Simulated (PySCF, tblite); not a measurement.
# H11O5+, an ion with solvent molecules as drawn: NMR shifts, interaction energy, spin-spin couplings and core binding energies, part 2 of 4

tblite 0.8.0 and PySCF 2.14.0. Atoms count from 0, parts from 1.

## 4. Shielding tensors: PBE0/pcSseg-1

What the job is given:

```
{"job": {"kind": "nmr", "xc": "PBE0", "basis": "pcSseg-1"}, "charge": 1, "multiplicity": 1, "parts": [{"atoms": "0-3", "charge": 1, "multiplicity": 1}, {"atoms": "4-6", "charge": 0, "multiplicity": 1}, {"atoms": "7-9", "charge": 0, "multiplicity": 1}, {"atoms": "10-12", "charge": 0, "multiplicity": 1}, {"atoms": "13-15", "charge": 0, "multiplicity": 1}]}
O      0.369529    -0.245554    -0.666979
H     -0.564817    -0.549483    -0.778952
H      0.530093     0.477857    -1.279300
H      1.108351    -0.372955     0.519442
O      1.690985    -0.462977     1.392781
H      2.596415    -0.874807     1.249110
H      1.209057    -0.853053     2.181605
O      0.453263    -1.371074     3.449937
H      0.326605    -0.842320     4.243953
H      0.162248    -2.266247     3.648446
O      4.037947    -1.439921     1.071694
H      4.839875    -0.965603     1.312371
H      4.301855    -2.255030     0.634418
O     -2.122745    -1.073107    -0.934756
H     -2.905587    -0.593892    -0.646988
H     -2.416328    -1.732752    -1.570387
```

Method: GIAO PBE0/pcSseg-1 NMR shielding, non-relativistic, gas phase.

Standard output:

```text
coarse grid: 12256 points
cycle   1  E = -381.8191898620  dE =  3.310e-01  |g| = 1.156e+00  |ddm| = 2.797e+00
cycle   2  E = -381.6931210294  dE =  1.261e-01  |g| = 1.443e+00  |ddm| = 1.258e+00
cycle   3  E = -382.0385031584  dE = -3.454e-01  |g| = 7.125e-02  |ddm| = 7.440e-01
cycle   4  E = -382.0390529856  dE = -5.498e-04  |g| = 4.235e-02  |ddm| = 4.998e-02
cycle   5  E = -382.0393353870  dE = -2.824e-04  |g| = 4.183e-03  |ddm| = 2.052e-02
cycle   6  E = -382.0393379063  dE = -2.519e-06  |g| = 1.201e-03  |ddm| = 2.161e-03
final grid: 115136 points
cycle   7  E = -382.1081703880  dE = -5.784e-05  |g| = 5.887e-03  |ddm| = 1.485e-02
cycle   8  E = -382.1081682402  dE =  2.148e-06  |g| = 6.843e-03  |ddm| = 5.604e-03
cycle   9  E = -382.1081755479  dE = -7.308e-06  |g| = 3.485e-04  |ddm| = 3.240e-03
cycle  10  E = -382.1081755628  dE = -1.490e-08  |g| = 1.937e-04  |ddm| = 2.387e-04
cycle  11  E = -382.1081755685  dE = -5.722e-09  |g| = 4.345e-05  |ddm| = 1.067e-04
cycle  12  E = -382.1081755688  dE = -3.186e-10  |g| = 3.813e-06  |ddm| = 2.218e-05
converged SCF energy = -382.1081755688

GIAO shielding tensors (ppm)
atom      isotropic    diamagn.    paramagn.     s11        s22        s33       span
  0 O      307.912     390.045     -82.133    262.715    322.741    338.280     75.565
  1 H       22.667      27.390      -4.722      9.047     11.056     47.899     38.851
  2 H       29.171      31.422      -2.251     21.302     23.913     42.299     20.997
  3 H       15.371      22.253      -6.882     -1.341      0.647     46.806     48.146
  4 O      279.353     389.593    -110.240    233.800    297.875    306.383     72.584
  5 H       19.897      23.486      -3.589      5.594      7.754     46.342     40.748
  6 H       20.059      24.395      -4.336      5.788      8.324     46.064     40.275
  7 O      322.689     387.880     -65.191    286.071    335.411    346.583     60.512
  8 H       28.835      27.713       1.121     20.929     22.687     42.888     21.958
  9 H       28.925      27.888       1.036     21.101     23.016     42.656     21.555
 10 O      322.523     387.947     -65.424    285.518    335.689    346.362     60.844
 11 H       28.812      26.592       2.220     20.810     22.711     42.915     22.105
 12 H       28.906      27.258       1.647     20.920     23.095     42.702     21.781
 13 O      327.419     387.627     -60.207    290.523    335.937    355.798     65.275
 14 H       29.328      29.519      -0.191     21.344     23.494     43.146     21.802
 15 H       29.258      28.822       0.436     21.237     23.188     43.349     22.111

== part 1 alone, relaxed ==
coarse grid: 2952 points
cycle   1  E = -76.5775798215  dE =  3.702e-01  |g| = 3.164e-01  |ddm| = 1.391e+00
cycle   2  E = -76.5802919922  dE = -2.712e-03  |g| = 3.031e-01  |ddm| = 2.794e-01
cycle   3  E = -76.5943848788  dE = -1.409e-02  |g| = 4.909e-02  |ddm| = 1.364e-01
cycle   4  E = -76.5947681296  dE = -3.833e-04  |g| = 3.707e-03  |ddm| = 1.994e-02
cycle   5  E = -76.5947701118  dE = -1.982e-06  |g| = 2.252e-04  |ddm| = 1.589e-03
final grid: 27328 points
cycle   6  E = -76.6075916643  dE = -9.590e-06  |g| = 1.399e-03  |ddm| = 5.591e-03
cycle   7  E = -76.6075915865  dE =  7.783e-08  |g| = 1.503e-03  |ddm| = 1.077e-03
cycle   8  E = -76.6075919351  dE = -3.486e-07  |g| = 1.352e-04  |ddm| = 6.319e-04
cycle   9  E = -76.6075919380  dE = -2.926e-09  |g| = 1.113e-05  |ddm| = 5.423e-05
cycle  10  E = -76.6075919380  dE = -2.197e-11  |g| = 1.321e-06  |ddm| = 6.382e-06
converged SCF energy = -76.6075919380

GIAO shielding tensors (ppm)
atom      isotropic    diamagn.    paramagn.     s11        s22        s33       span
  0 O      299.663     380.719     -81.056    266.200    316.394    316.394     50.195
  1 H       23.854      24.650      -0.796     16.719     17.388     37.454     20.735
  2 H       23.854      24.650      -0.796     16.719     17.388     37.454     20.735
  3 H       23.854      24.650      -0.796     16.719     17.388     37.454     20.735

== part 2 alone, relaxed ==
coarse grid: 2328 points
cycle   1  E = -76.2435103494  dE = -4.109e-03  |g| = 6.480e-01  |ddm| = 1.204e+00
cycle   2  E = -76.1921991415  dE =  5.131e-02  |g| = 8.540e-01  |ddm| = 7.463e-01
cycle   3  E = -76.3171923101  dE = -1.250e-01  |g| = 2.353e-02  |ddm| = 4.347e-01
cycle   4  E = -76.3172829620  dE = -9.065e-05  |g| = 2.884e-03  |ddm| = 1.053e-02
cycle   5  E = -76.3172841535  dE = -1.191e-06  |g| = 3.231e-04  |ddm| = 1.291e-03
final grid: 21952 points
cycle   6  E = -76.3320984241  dE = -7.070e-06  |g| = 2.989e-03  |ddm| = 6.053e-03
cycle   7  E = -76.3320974566  dE =  9.675e-07  |g| = 3.805e-03  |ddm| = 3.110e-03
cycle   8  E = -76.3320997767  dE = -2.320e-06  |g| = 9.481e-05  |ddm| = 1.781e-03
cycle   9  E = -76.3320997783  dE = -1.634e-09  |g| = 5.402e-06  |ddm| = 5.543e-05
cycle  10  E = -76.3320997783  dE = -6.267e-12  |g| = 6.902e-07  |ddm| = 3.940e-06
converged SCF energy = -76.3320997783

GIAO shielding tensors (ppm)
atom      isotropic    diamagn.    paramagn.     s11        s22        s33       span
  0 O      335.300     384.059     -48.759    312.759    337.620    355.520     42.760
  1 H       30.927      30.780       0.147     23.674     25.246     43.862     20.188
  2 H       30.927      30.780       0.147     23.674     25.246     43.862     20.188
```

It took 13 s on 1 thread of Intel Xeon Platinum 8488C, shared host; peak memory 0.75 GiB.

No reference compound was run at this level, so shieldings alone are listed. Each atom is listed at this fixed geometry, with no averaging over motion; a spectrum would average atoms that exchange fast.

| atoms | σ (ppm) |
| --- | --- |
| H3 | 15.37 |
| H5 | 19.90 |
| H6 | 20.06 |
| H1 | 22.67 |
| H11 | 28.81 |
| H8 | 28.83 |
| H12 | 28.91 |
| H9 | 28.92 |
| H2 | 29.17 |
| H15 | 29.26 |
| H14 | 29.33 |
| O4 | 279.4 |
| O0 | 307.9 |
| O10 | 322.5 |
| O7 | 322.7 |
| O13 | 327.4 |

The run also stored atomic charges by several schemes (e):

| atoms | Mulliken | IAO | Hirshfeld | ESP fit |
| --- | --- | --- | --- | --- |
| O0 | -0.47 | -0.65 | -0.22 | -0.94 |
| O4 | -0.32 | -0.55 | -0.14 | -0.88 |
| O7 | -0.45 | -0.65 | -0.21 | -0.96 |
| O10 | -0.45 | -0.65 | -0.21 | -1.02 |
| O13 | -0.45 | -0.66 | -0.23 | -0.87 |

IAO charges:

O0 -0.65; H1 0.36; H2 0.38; H3 0.36; O4 -0.55; H5 0.37; H6 0.37; O7 -0.65; H8 0.39; H9 0.39; O10 -0.65; H11 0.39; H12 0.39; O13 -0.66; H14 0.38; H15 0.38

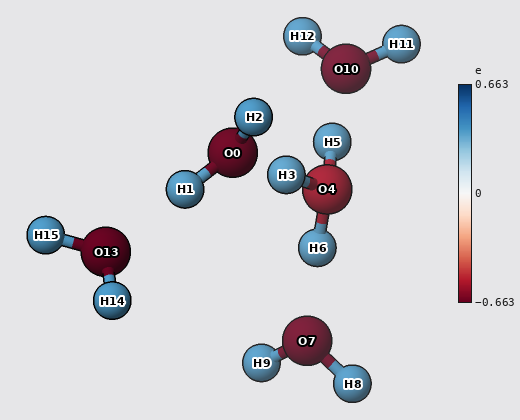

IAO charges, as colours on the atoms.

## 5. Counterpoise and decomposition: wB97M-D3(BJ)/def2-SVPD

Settings changed since step 4:

```diff
@@ -1,2 +1,2 @@
-{"job": {"kind": "nmr", "xc": "PBE0", "basis": "pcSseg-1"}, "charge": 1, "multiplicity": 1, "parts": [{"atoms": "0-3", "charge": 1, "multiplicity": 1}, {"atoms": "4-6", "charge": 0, "multiplicity": 1}, {"atoms": "7-9", "charge": 0, "multiplicity": 1}, {"atoms": "10-12", "charge": 0, "multiplicity": 1}, {"atoms": "13-15", "charge": 0, "multiplicity": 1}]}
+{"job": {"kind": "inter", "xc": "wB97M-D3(BJ)", "basis": "def2-SVPD", "pairs": false}, "charge": 1, "multiplicity": 1, "parts": [{"atoms": "0-3", "charge": 1, "multiplicity": 1}, {"atoms": "4-6", "charge": 0, "multiplicity": 1}, {"atoms": "7-9", "charge": 0, "multiplicity": 1}, {"atoms": "10-12", "charge": 0, "multiplicity": 1}, {"atoms": "13-15", "charge": 0, "multiplicity": 1}]}
 O      0.369529    -0.245554    -0.666979
```

Method: wB97M-D3(BJ)/def2-SVPD interaction energy, counterpoise and uncorrected, gas phase.

Standard output:

```text
part 1, own basis, geometry of the cluster
coarse grid: 12600 points
cycle   1  E = -76.5674554458  dE =  1.711e-01  |g| = 2.697e-01  |ddm| = 1.479e+00
cycle   2  E = -76.5802638506  dE = -1.281e-02  |g| = 1.963e-01  |ddm| = 3.190e-01
cycle   3  E = -76.5866740438  dE = -6.410e-03  |g| = 5.034e-02  |ddm| = 1.228e-01
cycle   4  E = -76.5871906450  dE = -5.166e-04  |g| = 5.082e-03  |ddm| = 3.572e-02
cycle   5  E = -76.5871977411  dE = -7.096e-06  |g| = 9.687e-04  |ddm| = 4.270e-03
final grid: 27328 points
cycle   6  E = -76.5871915578  dE = -4.503e-07  |g| = 6.329e-04  |ddm| = 1.291e-03
cycle   7  E = -76.5871916195  dE = -6.180e-08  |g| = 6.742e-04  |ddm| = 8.295e-04
cycle   8  E = -76.5871917027  dE = -8.312e-08  |g| = 8.377e-05  |ddm| = 3.443e-04
cycle   9  E = -76.5871917135  dE = -1.082e-08  |g| = 1.665e-05  |ddm| = 2.676e-04
cycle  10  E = -76.5871917138  dE = -3.375e-10  |g| = 3.796e-06  |ddm| = 4.678e-05
converged SCF energy = -76.5871917138

part 2, own basis, geometry of the cluster
coarse grid: 10128 points
cycle   1  E = -76.3268062784  dE = -1.529e-01  |g| = 5.334e-01  |ddm| = 1.299e+00
cycle   2  E = -76.3213351519  dE =  5.471e-03  |g| = 5.934e-01  |ddm| = 6.171e-01
cycle   3  E = -76.3847425832  dE = -6.341e-02  |g| = 2.623e-02  |ddm| = 3.104e-01
cycle   4  E = -76.3848779977  dE = -1.354e-04  |g| = 4.775e-03  |ddm| = 2.106e-02
cycle   5  E = -76.3848860025  dE = -8.005e-06  |g| = 8.032e-04  |ddm| = 8.457e-03
final grid: 21952 points
cycle   6  E = -76.3848743196  dE = -1.957e-07  |g| = 5.865e-04  |ddm| = 1.494e-03
cycle   7  E = -76.3848743235  dE = -3.891e-09  |g| = 6.653e-04  |ddm| = 8.778e-04
cycle   8  E = -76.3848744009  dE = -7.742e-08  |g| = 3.617e-05  |ddm| = 3.309e-04
cycle   9  E = -76.3848744020  dE = -1.063e-09  |g| = 3.643e-06  |ddm| = 1.276e-04
cycle  10  E = -76.3848744020  dE = -7.233e-12  |g| = 1.000e-06  |ddm| = 4.943e-06
converged SCF energy = -76.3848744020

part 3, own basis, geometry of the cluster
coarse grid: 10128 points
cycle   1  E = -76.3321402092  dE = -9.001e-02  |g| = 5.355e-01  |ddm| = 1.350e+00
cycle   2  E = -76.3313840604  dE =  7.561e-04  |g| = 5.728e-01  |ddm| = 6.098e-01
cycle   3  E = -76.3894851838  dE = -5.810e-02  |g| = 2.624e-02  |ddm| = 3.031e-01
cycle   4  E = -76.3896175569  dE = -1.324e-04  |g| = 4.601e-03  |ddm| = 1.981e-02
cycle   5  E = -76.3896251697  dE = -7.613e-06  |g| = 7.265e-04  |ddm| = 8.066e-03
final grid: 21952 points
cycle   6  E = -76.3896120979  dE = -1.565e-07  |g| = 5.386e-04  |ddm| = 1.425e-03
cycle   7  E = -76.3896121039  dE = -6.045e-09  |g| = 5.862e-04  |ddm| = 8.030e-04
cycle   8  E = -76.3896121634  dE = -5.948e-08  |g| = 2.884e-05  |ddm| = 2.981e-04
cycle   9  E = -76.3896121641  dE = -6.963e-10  |g| = 2.706e-06  |ddm| = 1.191e-04
converged SCF energy = -76.3896121641

part 4, own basis, geometry of the cluster
coarse grid: 10128 points
cycle   1  E = -76.3321459291  dE = -8.997e-02  |g| = 5.354e-01  |ddm| = 1.350e+00
cycle   2  E = -76.3313987218  dE =  7.472e-04  |g| = 5.727e-01  |ddm| = 6.097e-01
cycle   3  E = -76.3894721629  dE = -5.807e-02  |g| = 2.622e-02  |ddm| = 3.030e-01
cycle   4  E = -76.3896044632  dE = -1.323e-04  |g| = 4.601e-03  |ddm| = 1.982e-02
cycle   5  E = -76.3896120779  dE = -7.615e-06  |g| = 7.272e-04  |ddm| = 8.069e-03
final grid: 21952 points
cycle   6  E = -76.3896039332  dE = -1.543e-07  |g| = 5.423e-04  |ddm| = 1.364e-03
cycle   7  E = -76.3896039388  dE = -5.582e-09  |g| = 5.906e-04  |ddm| = 7.957e-04
cycle   8  E = -76.3896039991  dE = -6.036e-08  |g| = 2.841e-05  |ddm| = 3.004e-04
cycle   9  E = -76.3896039998  dE = -6.700e-10  |g| = 2.673e-06  |ddm| = 1.168e-04
converged SCF energy = -76.3896039998

part 5, own basis, geometry of the cluster
coarse grid: 10128 points
cycle   1  E = -76.3320992881  dE = -8.924e-02  |g| = 5.357e-01  |ddm| = 1.350e+00
cycle   2  E = -76.3313709290  dE =  7.284e-04  |g| = 5.730e-01  |ddm| = 6.105e-01
cycle   3  E = -76.3895241576  dE = -5.815e-02  |g| = 2.632e-02  |ddm| = 3.035e-01
cycle   4  E = -76.3896569122  dE = -1.328e-04  |g| = 4.607e-03  |ddm| = 1.974e-02
cycle   5  E = -76.3896645304  dE = -7.618e-06  |g| = 7.225e-04  |ddm| = 8.047e-03
final grid: 21952 points
cycle   6  E = -76.3896686933  dE = -1.533e-07  |g| = 5.501e-04  |ddm| = 1.422e-03
cycle   7  E = -76.3896686986  dE = -5.328e-09  |g| = 5.992e-04  |ddm| = 8.115e-04
cycle   8  E = -76.3896687608  dE = -6.216e-08  |g| = 2.853e-05  |ddm| = 3.051e-04
cycle   9  E = -76.3896687615  dE = -6.810e-10  |g| = 2.753e-06  |ddm| = 1.174e-04
converged SCF energy = -76.3896687615

part 1, own basis, relaxed alone
coarse grid: 12600 points
cycle   1  E = -76.6394405377  dE =  3.477e-01  |g| = 2.637e-01  |ddm| = 1.568e+00
cycle   2  E = -76.6572484994  dE = -1.781e-02  |g| = 8.012e-02  |ddm| = 2.999e-01
cycle   3  E = -76.6581433722  dE = -8.949e-04  |g| = 4.166e-02  |ddm| = 6.206e-02
cycle   4  E = -76.6584317739  dE = -2.884e-04  |g| = 8.606e-03  |ddm| = 2.801e-02
cycle   5  E = -76.6584451356  dE = -1.336e-05  |g| = 6.105e-04  |ddm| = 4.605e-03
cycle   6  E = -76.6584452524  dE = -1.168e-07  |g| = 4.450e-05  |ddm| = 8.957e-04
final grid: 27328 points
cycle   7  E = -76.6584333842  dE = -2.019e-09  |g| = 4.471e-05  |ddm| = 2.722e-04
cycle   8  E = -76.6584333843  dE = -1.241e-10  |g| = 4.214e-05  |ddm| = 5.549e-05
cycle   9  E = -76.6584333846  dE = -2.917e-10  |g| = 1.993e-06  |ddm| = 2.201e-05
converged SCF energy = -76.6584333846

part 2, own basis, relaxed alone
coarse grid: 10128 points
cycle   1  E = -76.3318983814  dE = -8.606e-02  |g| = 5.364e-01  |ddm| = 1.352e+00
cycle   2  E = -76.3312816479  dE =  6.167e-04  |g| = 5.737e-01  |ddm| = 6.126e-01
cycle   3  E = -76.3895768457  dE = -5.830e-02  |g| = 2.656e-02  |ddm| = 3.046e-01
cycle   4  E = -76.3897106788  dE = -1.338e-04  |g| = 4.623e-03  |ddm| = 1.954e-02
cycle   5  E = -76.3897183174  dE = -7.639e-06  |g| = 7.115e-04  |ddm| = 7.993e-03
final grid: 21952 points
cycle   6  E = -76.3897292003  dE = -1.462e-07  |g| = 5.378e-04  |ddm| = 1.383e-03
cycle   7  E = -76.3897292055  dE = -5.155e-09  |g| = 5.860e-04  |ddm| = 7.945e-04
cycle   8  E = -76.3897292650  dE = -5.949e-08  |g| = 2.793e-05  |ddm| = 2.991e-04
cycle   9  E = -76.3897292657  dE = -6.743e-10  |g| = 2.846e-06  |ddm| = 1.150e-04
converged SCF energy = -76.3897292657

part 3, own basis, relaxed alone: E = -76.3897292657 (as before)

part 4, own basis, relaxed alone: E = -76.3897292657 (as before)

part 5, own basis, relaxed alone: E = -76.3897292657 (as before)

cluster
final grid: 115136 points
cycle   1  E = -382.3505803041  dE = -2.261e-01  |g| = 1.819e-01  |ddm| = 1.517e+00
cycle   2  E = -382.3620741940  dE = -1.149e-02  |g| = 7.545e-02  |ddm| = 3.296e-01
cycle   3  E = -382.3632823371  dE = -1.208e-03  |g| = 3.811e-02  |ddm| = 8.391e-02
cycle   4  E = -382.3636114070  dE = -3.291e-04  |g| = 1.200e-02  |ddm| = 4.002e-02
cycle   5  E = -382.3636490046  dE = -3.760e-05  |g| = 2.168e-03  |ddm| = 1.488e-02
cycle   6  E = -382.3636500145  dE = -1.010e-06  |g| = 9.689e-04  |ddm| = 2.529e-03
cycle   7  E = -382.3636502520  dE = -2.374e-07  |g| = 1.221e-04  |ddm| = 1.238e-03
cycle   8  E = -382.3636502587  dE = -6.744e-09  |g| = 4.744e-05  |ddm| = 2.853e-04
cycle   9  E = -382.3636502593  dE = -5.953e-10  |g| = 2.088e-05  |ddm| = 7.499e-05
converged SCF energy = -382.3636502593

part 1 in the basis of the cluster
final grid: 115136 points
cycle   1  E = -76.5882336024  dE = -1.049e-03  |g| = 5.297e-03  |ddm| = 5.230e-01
cycle   2  E = -76.5882429591  dE = -9.357e-06  |g| = 6.325e-04  |ddm| = 5.604e-02
cycle   3  E = -76.5882431027  dE = -1.436e-07  |g| = 2.984e-04  |ddm| = 7.330e-03
cycle   4  E = -76.5882431179  dE = -1.515e-08  |g| = 4.667e-05  |ddm| = 2.816e-04
cycle   5  E = -76.5882431184  dE = -5.376e-10  |g| = 4.693e-06  |ddm| = 1.638e-04
converged SCF energy = -76.5882431184

part 2 in the basis of the cluster
final grid: 115136 points
cycle   1  E = -76.3861692138  dE = -1.298e-03  |g| = 6.830e-03  |ddm| = 4.531e-01
cycle   2  E = -76.3861886886  dE = -1.947e-05  |g| = 1.081e-03  |ddm| = 6.296e-02
cycle   3  E = -76.3861894045  dE = -7.158e-07  |g| = 1.395e-04  |ddm| = 1.255e-02
cycle   4  E = -76.3861894137  dE = -9.229e-09  |g| = 1.172e-04  |ddm| = 9.286e-04
cycle   5  E = -76.3861894164  dE = -2.674e-09  |g| = 1.716e-05  |ddm| = 1.819e-04
cycle   6  E = -76.3861894165  dE = -1.173e-10  |g| = 2.944e-06  |ddm| = 5.679e-05
converged SCF energy = -76.3861894165

part 3 in the basis of the cluster
final grid: 115136 points
cycle   1  E = -76.3906067826  dE = -9.950e-04  |g| = 6.262e-03  |ddm| = 4.675e-01
cycle   2  E = -76.3906246034  dE = -1.782e-05  |g| = 1.034e-03  |ddm| = 5.948e-02
cycle   3  E = -76.3906252488  dE = -6.454e-07  |g| = 2.057e-04  |ddm| = 1.097e-02
cycle   4  E = -76.3906252588  dE = -9.978e-09  |g| = 1.446e-04  |ddm| = 7.415e-04
cycle   5  E = -76.3906252632  dE = -4.418e-09  |g| = 1.490e-05  |ddm| = 2.930e-04
cycle   6  E = -76.3906252633  dE = -1.419e-10  |g| = 3.380e-06  |ddm| = 7.751e-05
converged SCF energy = -76.3906252633

part 4 in the basis of the cluster
final grid: 115136 points
cycle   1  E = -76.3906044187  dE = -1.001e-03  |g| = 6.295e-03  |ddm| = 4.432e-01
cycle   2  E = -76.3906223309  dE = -1.791e-05  |g| = 1.033e-03  |ddm| = 5.584e-02
cycle   3  E = -76.3906229735  dE = -6.426e-07  |g| = 1.812e-04  |ddm| = 1.033e-02
cycle   4  E = -76.3906229820  dE = -8.510e-09  |g| = 1.375e-04  |ddm| = 7.555e-04
cycle   5  E = -76.3906229860  dE = -3.911e-09  |g| = 1.515e-05  |ddm| = 2.542e-04
cycle   6  E = -76.3906229861  dE = -1.376e-10  |g| = 3.354e-06  |ddm| = 7.633e-05
converged SCF energy = -76.3906229861

part 5 in the basis of the cluster
final grid: 115136 points
cycle   1  E = -76.3904818840  dE = -8.139e-04  |g| = 5.670e-03  |ddm| = 3.937e-01
cycle   2  E = -76.3904970726  dE = -1.519e-05  |g| = 9.807e-04  |ddm| = 5.286e-02
cycle   3  E = -76.3904976302  dE = -5.576e-07  |g| = 3.545e-04  |ddm| = 1.040e-02
cycle   4  E = -76.3904976545  dE = -2.426e-08  |g| = 1.325e-04  |ddm| = 6.342e-04
cycle   5  E = -76.3904976589  dE = -4.422e-09  |g| = 1.384e-05  |ddm| = 4.080e-04
cycle   6  E = -76.3904976590  dE = -1.355e-10  |g| = 3.235e-06  |ddm| = 7.917e-05
converged SCF energy = -76.3904976590

Interaction energy (kcal/mol)
  counterpoise     -139.889
  uncorrected      -143.177
  dispersion part    -3.424
  deformation        47.800
  binding           -92.090

Decomposition of the uncorrected value (kcal/mol)
  electrostatic    -116.319
  Pauli             126.648
  orbital          -150.082
  dispersion         -3.424

Charge of each part in the cluster: 0.725 0.068 0.089 0.091 0.028
```

Run time: 89 s. Hardware: 1 thread of Intel Xeon Platinum 8488C, shared host; peak memory 0.83 GiB.

Contacts at this geometry (a selection, picked against the atoms' radii; other short pairs can be missing):

| atoms | distance (Å) | kind (by distance and angle) | angle (°) |
| --- | --- | --- | --- |
| H3···O4 | 1.05 | bonding distance | – |
| H5···O10 | 1.56 | hydrogen bond | 176 |
| H6···O7 | 1.56 | hydrogen bond | 176 |
| H1···O13 | 1.65 | hydrogen bond | 179 |

The decomposition goes in steps from the parts' own densities: electrostatics between them unchanged, then the rise on making their orbitals orthogonal (called Pauli here; it holds the exchange-correlation between the parts too, so it can be small or negative at long range), then orbital relaxation, then the dispersion term. Charges of the parts share the cluster's density out in proportion to the parts' own densities.

The SCF energies in the log hold no dispersion term; the tabulated energies do.

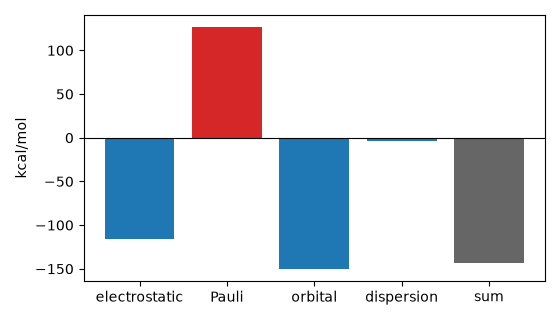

The terms of the uncorrected interaction energy.

The parts:

| part | SMILES | deformation (kcal/mol) | HOMO alone (eV) | charge in the cluster (e) |
| --- | --- | --- | --- | --- |
| 1 | [OH3+] | 44.56 | -23.37 | 0.725 |
| 2 | O | 3.05 | -11.81 | 0.068 |
| 3 | O | 0.07 | -11.81 | 0.089 |
| 4 | O | 0.08 | -11.81 | 0.091 |
| 5 | O | 0.04 | -11.81 | 0.028 |

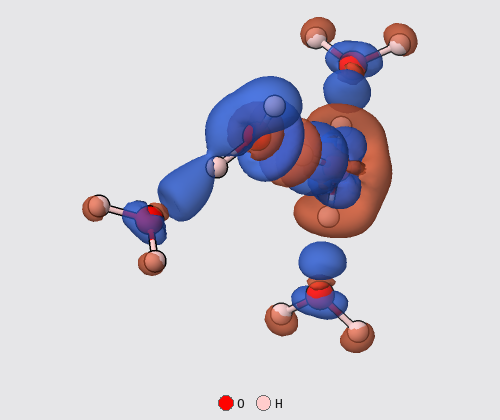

Density of the cluster less that of its parts, at ±0.03 e/Å³ (gain blue, loss red).

At this geometry H3 has moved to O4 of another part (1.05 Å), so this energy is mostly that of cutting a chemical bond between strained fragments, not an intermolecular interaction.

(Continued in part 3 of 4.)
